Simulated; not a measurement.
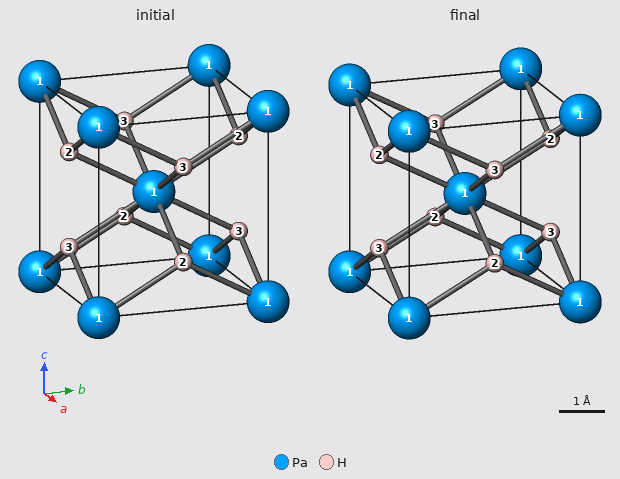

The structure of crystalline PaH$_{2}$ (built on the ThH2 type) (coarse preliminary run) before (left) and after (right) a relaxation, at one scale.

Style: ball-and-stick. Shown: the conventional cell (2 times the calculation's cell), slightly off an axis. Lengths and directions refer to the drawn axes.

Case: volume 11.920 Å^3/atom.

Method: DFT PBEsol, scalar-relativistic, plane waves, PAW.

Input
```yaml
crystal:
  lattice:
    - [-2.0090342363, 2.0090342363, 2.2149495775]
    - [2.0090342363, -2.0090342363, 2.2149495775]
    - [2.0090342363, 2.0090342363, -2.2149495775]
  atoms:
    - { symbol: Pa, position: [0.0, 0.0, 0.0], spin: 0.25 }
    - { symbol: H, position: [0.75, 0.25, 0.5] }
    - { symbol: H, position: [0.25, 0.75, 0.5] }
basis:
  ecutwfc: 420
  ecutrho_ratio: 4
kpoints:
  mp_grid: { grid: [6, 6, 6] }
hamiltonian:
  xc: pbesol
scf:
  occupations: { method: gaussian, width: 0.05 }
output:
  forces: true
  stress: true
  eigenvalues: true
  populations: true
magnetization:
  spin_polarized: true
relax:
  f_tol: 0.04
  max_steps: 40
  cell: { stress_tol: 0.4, fix: [volume] }
```

Run as
```bash
dft run input.yaml --threads 4 --pin off --max-ram 4096MiB --backend cpu --events-out ev --progress --plain --runs-dir out
```

**Summarise the run.**

The energy falls by 1.8 meV per atom in 1 accepted move (2 points after the start). All forces vanish by symmetry, so only the cell relaxes. The pressure goes from −7.26 to −8.13 GPa. The SCF was repeated once at an unchanged geometry on a basis and grid sized afresh for the cell, which shifted the energy by less than 0.05 meV per atom at most. No atom moves by more than 0.005 Å relative to the cell. The drawn cell changes at constant volume: a = b 4.018 → 4.057 Å (+1.0 %), c 4.430 → 4.346 Å (−1.9 %). Near-neighbour distances that change, for instance: Pa1–H2 2.294 → 2.301 Å. The space group stays I4/mmm (No. 139). The run took 4.5 s on 4 threads of Arm Neoverse N1 (shared host), peak memory 0.36 GiB.
